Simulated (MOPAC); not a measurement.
# doublet CH6ClNOSi+: PM3

Wanted: a geometry optimisation of doublet CH6ClNOSi+. 

The results are computed with MOPAC 23.2.5.

2 further runs of the same task are left out: 2 set aside as unsound or not needed.

## Step 1: Starting point

The species is CH6ClNOSi+ (11 atoms), meant as a doublet with charge +1. SMILES of the parent species: `CO[SiH](N)Cl`. Geometry: optimised at PM3. This is one conformer, not always the lowest. The run starts from this shape.

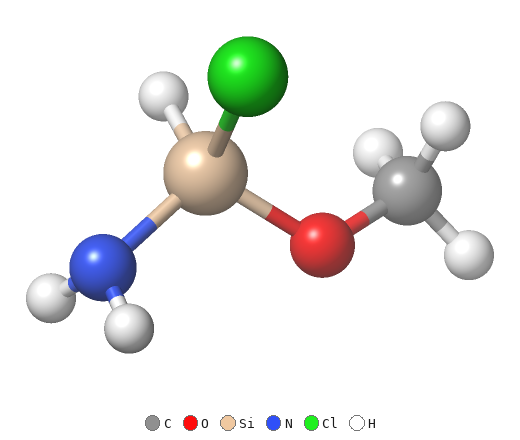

Viewed from a chosen angle; carbon grey, oxygen red, silicon light orange, nitrogen blue, chlorine green, hydrogen white.

## Step 2: A structure relaxation at PM3

Contents of mol.mop:

```
PM3 GNORM=0.05 CYCLES=300 UHF DOUBLET CHARGE=1 DISP THREADS=1 AUX(PRECISION=6)
CH6ClNOSi

C     -1.262260 +1     1.405049 +1    -0.182706 +1
O     -0.406850 +1     0.425588 +1    -0.660838 +1
Si     0.440068 +1    -0.535442 +1     0.448874 +1
N      1.211465 +1    -1.873528 +1    -0.414890 +1
Cl     2.029494 +1     0.664554 +1     1.141863 +1
H     -0.709965 +1     2.199878 +1     0.333660 +1
H     -2.017960 +1     0.990914 +1     0.497826 +1
H     -1.754878 +1     1.817716 +1    -1.069242 +1
H     -0.356255 +1    -0.988392 +1     1.637827 +1
H      0.687530 +1    -2.719017 +1    -0.491135 +1
H      1.628363 +1    -1.652347 +1    -1.293919 +1
```

The run is started by

```bash
$ mopac mol.mop
```

mol.out:

```text
MOPAC v23.2.5
PM3 CALCULATION RESULTS
[...]
 *  GNORM      - EXIT WHEN GRADIENT NORM DROPS BELOW 0.050
[...]
           Empirical Formula: C H6 N O Si Cl  =    11 atoms
      MOLECULAR POINT GROUP   :   C1
[...]
 CYCLE:     1 TIME:   0.008 TIME LEFT:  2.00D  GRAD.:   107.090 HEAT:  70.25606
[...]
 CYCLE:   139 TIME:   0.008 TIME LEFT:  2.00D  GRAD.:     0.639 HEAT:  54.30702
[...]
     SCF FIELD WAS ACHIEVED
[...]
                              SUM =         54.30701 KCAL/MOL = FINAL HEAT OF FORMATION
          TOTAL ENERGY            =      -1051.66087 EV
          ELECTRONIC ENERGY       =      -3257.61409 EV
          CORE-CORE REPULSION     =       2205.95322 EV
          COSMO AREA              =        135.73 SQUARE ANGSTROMS
          COSMO VOLUME            =        125.08 CUBIC ANGSTROMS
          GRADIENT NORM           =          0.63876          =       0.19259 PER ATOM
          IONIZATION POTENTIAL    =         14.745086 EV
          ALPHA SOMO LUMO (EV)    =        -14.794 -5.664
          BETA  SOMO LUMO (EV)    =        -14.745 -6.941
          NO. OF ALPHA ELECTRONS  =         16
          NO. OF BETA  ELECTRONS  =         15
          MOLECULAR WEIGHT        =        111.6030         POINT GROUP:  C1
[...]
                             CARTESIAN COORDINATES
   1    C       -1.534169517     1.189071174    -0.324668040
   2    O       -0.233185172     0.718104280    -0.513015668
   3   Si        0.519972608    -0.274177655     0.586929357
   4    N        0.951223353    -1.730588790    -0.443099722
   5   Cl        2.356515654     0.422791255     1.067890139
   6    H       -1.547269232     1.981047209     0.432134405
   7    H       -2.218939438     0.383044657    -0.034927286
   8    H       -1.820042435     1.597492860    -1.300007527
   9    H       -0.235549319    -0.873091428     1.724690479
  10    H        0.433635550    -2.012647015    -1.239209654
  11    H        1.720560468    -2.325118967    -0.251432783
           Empirical Formula: C H6 N O Si Cl  =    11 atoms
[...]
              NET ATOMIC CHARGES AND DIPOLE CONTRIBUTIONS
  ATOM NO.   TYPE          CHARGE      No. of ELECS.   s-Pop       p-Pop
    1          C           0.121395        3.8786     1.12415     2.75445
    2          O          -0.472057        6.4721     1.80013     4.67193
    3         Si           1.111477        2.8885     0.91631     1.97221
    4          N           0.288204        4.7118     1.37271     3.33908
    5         Cl          -0.206503        7.2065     1.97027     5.23623
    6          H           0.034319        0.9657     0.96568
    7          H           0.010523        0.9895     0.98948
    8          H           0.063078        0.9369     0.93692
    9          H          -0.118813        1.1188     1.11881
   10          H           0.083325        0.9167     0.91667
   11          H           0.085053        0.9149     0.91495
 DIPOLE           X         Y         Z       TOTAL
 POINT-CHG.    -2.203    -5.966    -0.994     6.437
 HYBRID        -0.329    -0.754    -0.685     1.070
 SUM           -2.532    -6.720    -1.679     7.375
[...]
                    (S**2)  =    0.757866
[...]
 * JOB ENDED NORMALLY *
[...]
```

Wall time 0.75 s (1 thread of AMD EPYC 7R43 (Zen 3), shared host).

The path in brief:

```
step  energy from the first frame kept (eV)  largest force (eV/Å)
   0                                 0.0000                3.2983
   6                                -0.5064                0.4186
  12                                -0.5404                0.1820
  18                                -0.5619                0.0884
  24                                -0.5659                0.0580
  30                                -0.5763                0.0917
  36                                -0.5908                0.1707
  42                                -0.6080                0.2438
  48                                -0.6239                0.1439
  54                                -0.6456                0.4622
  60                                -0.6699                0.1805
  66                                -0.6871                0.1185
  72                                -0.6913                0.0064
  78                                -0.6914                0.0049
  84                                -0.6914                0.0028
  90                                -0.6914                0.0189
  96                                -0.6912                0.0681
 102                                -0.6915                0.0107
 108                                -0.6916                0.0082
 114                                -0.6917                0.0019
 120                                -0.6915                0.0389
 126                                -0.6916                0.0310
 132                                -0.6913                0.1099
 138                                -0.6916                0.0119
```

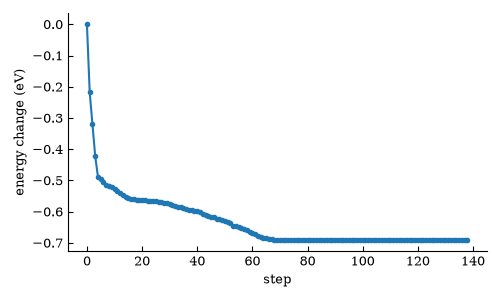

Energy along the run.

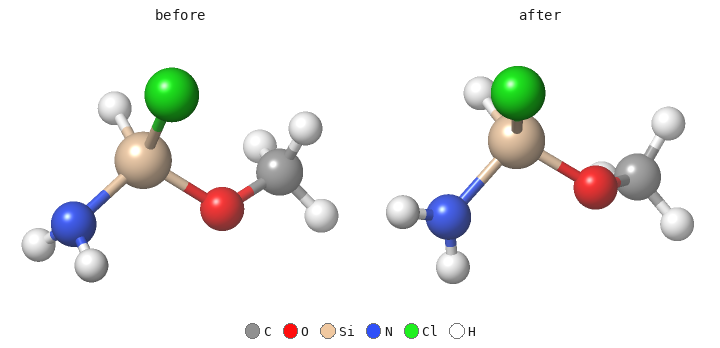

Before and after, at one scale.

After the run. Bond lengths: C1–O2 1.396 Å, O2–Si3 1.662 Å, Si3–N4 1.835 Å, Si3–Cl5 2.022 Å, C1–H6 1.096 Å, C1–H7 1.097 Å, C1–H8 1.095 Å, Si3–H9 1.491 Å, N4–H10 0.991 Å, N4–H11 0.991 Å. Some angles: C1–O2–Si3 122.3°, O2–Si3–N4 102.1°, O2–Si3–Cl5 111.3°, N4–Si3–Cl5 101.2°, O2–C1–H6 110.4°, O2–C1–H7 111.7°, O2–C1–H8 104.4°, O2–Si3–H9 121.0°, N4–Si3–H9 103.2°, Cl5–Si3–H9 114.6°.

## Step 3: What came out

At PM3:

| quantity | value |
| --- | --- |
| total energy at the end | -38.64782 Eh |
| HOMO energy (over α and β) | -14.74 eV |
| LUMO energy (over α and β) | -6.94 eV |
| heat of formation | 54.3 kcal/mol |
| ⟨S²⟩ | 0.758 |

At the final geometry: Bond lengths: C1–O2 1.396 Å, O2–Si3 1.662 Å, Si3–N4 1.835 Å, Si3–Cl5 2.022 Å, C1–H6 1.096 Å, C1–H7 1.097 Å, C1–H8 1.095 Å, Si3–H9 1.491 Å, N4–H10 0.991 Å, N4–H11 0.991 Å. Some angles: C1–O2–Si3 122.3°, O2–Si3–N4 102.1°, O2–Si3–Cl5 111.3°, N4–Si3–Cl5 101.2°, O2–C1–H6 110.4°, O2–C1–H7 111.7°, O2–C1–H8 104.4°, O2–Si3–H9 121.0°, N4–Si3–H9 103.2°, Cl5–Si3–H9 114.6°. The optimisation stopped short of its gradient threshold. The optimisation took 138 steps and changed the energy by -0.692 eV.
